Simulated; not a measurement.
## Electronic structure of AlClH3NOSi in real space

```xyz
8

Al   -1.5267    1.5121    0.2143
Cl   -1.8614    3.4071    0.9887
N    -0.1483    0.4806   -0.2496
O    -2.6077    0.2332   -0.2620
Si   -1.3131   -0.7570   -0.7064
H     0.8615    0.4840   -0.2840
H    -1.3295   -1.1037   -2.1580
H    -1.2495   -2.0120    0.0988
```

Geometry: PBE0-D3(BJ)/def2-SVP.

These are results of isolated molecule in a Gaussian basis; Kohn-Sham density functional theory, functional PBE0, not measurements.

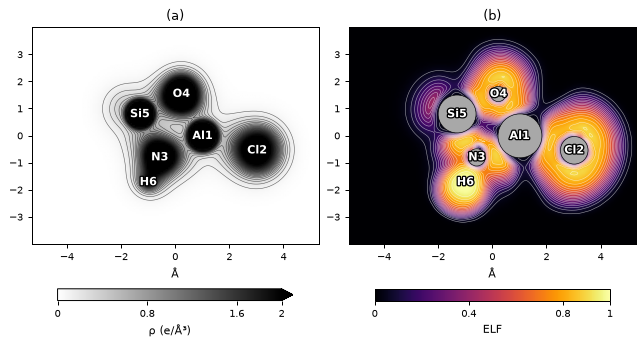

Figure 1. (a) total electron density; (b) electron localisation function on the plane of atoms O4, Al1 and Si5. Grey discs cover the atomic cores in the ELF map.

> Read the bonding off the picture.

Atoms in the plane: Al, Cl, N, O, Si and H.
Si–O (1.69 Å): ρ is about 1.1 e/Å³ halfway; the ELF peaks at about 0.85 between the atoms (a polar covalent bond).
Al–O (1.74 Å): ρ is about 0.86 e/Å³ halfway; the ELF peaks at about 0.85 in the valence shell of O, 0.6 Å from its nucleus, and is about 0.50 at the midpoint.
Si–N (1.76 Å): ρ at the midpoint is about 1 e/Å³; the ELF peaks at about 0.90 between the atoms (a shared but strongly polarised pair).
Al–N (1.78 Å): ρ at the midpoint is about 0.82 e/Å³; the ELF peaks at about 0.85 in the valence shell of N, 0.7 Å from its nucleus, and is about 0.55 at the midpoint.
Al–Cl (2.07 Å): ρ at the midpoint is about 0.78 e/Å³; the ELF peaks at about 0.85 in the valence shell of Cl, 0.9 Å from its nucleus, and is about 0.80 at the midpoint.
The ELF also peaks beside Cl2 and O4, away from the bonds: lone-pair regions.

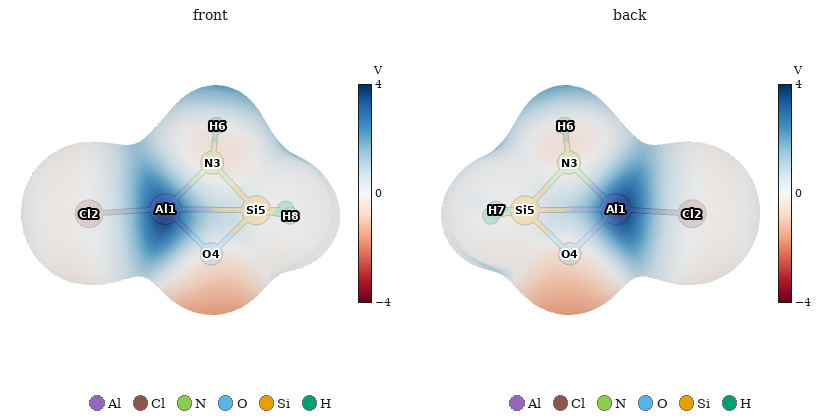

Figure 2. The electrostatic potential painted on the density surface at 0.002 e/bohr³, seen from the front and from behind; red is negative and blue positive.

> Describe the electrostatic potential map.

The most negative region (about −1.6 V, or −37 kcal/mol for a unit charge) lies over O4, the most positive (about +3.6 V, or +83 kcal/mol for a unit charge) over Al1. O4 is a likely acceptor of a hydrogen bond.

> How polar is the molecule by this calculation?

Its dipole moment is 1.98 D.

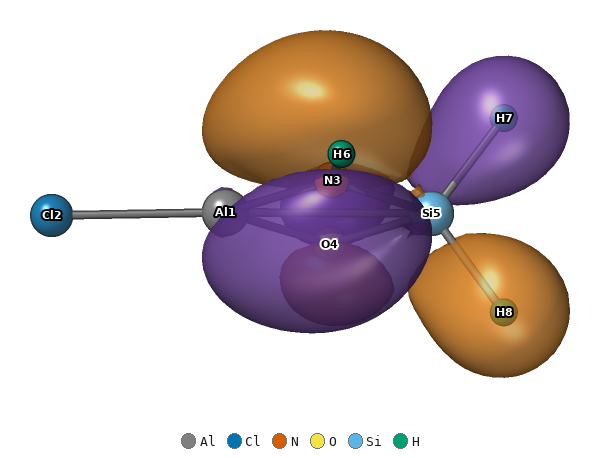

Figure 3. The HOMO at ±0.08 Å⁻³ᐟ² (orange and purple are the two phases), seen from one side.

> Describe this orbital and give its energy.

By Hirshfeld shares it lies mainly on N3 (about 60 %). Its energy is −7.81 eV.

The run behind this (8 atoms in its input) needed 11 s of wall time on 2 threads of Arm Neoverse V2. Launch command: `dft run input.yaml --threads 2 --pin off --max-ram 4350MiB --events-out events.jsonl --progress --plain --runs-dir runs`. The host was shared, so the time is rough. The program was a development build.
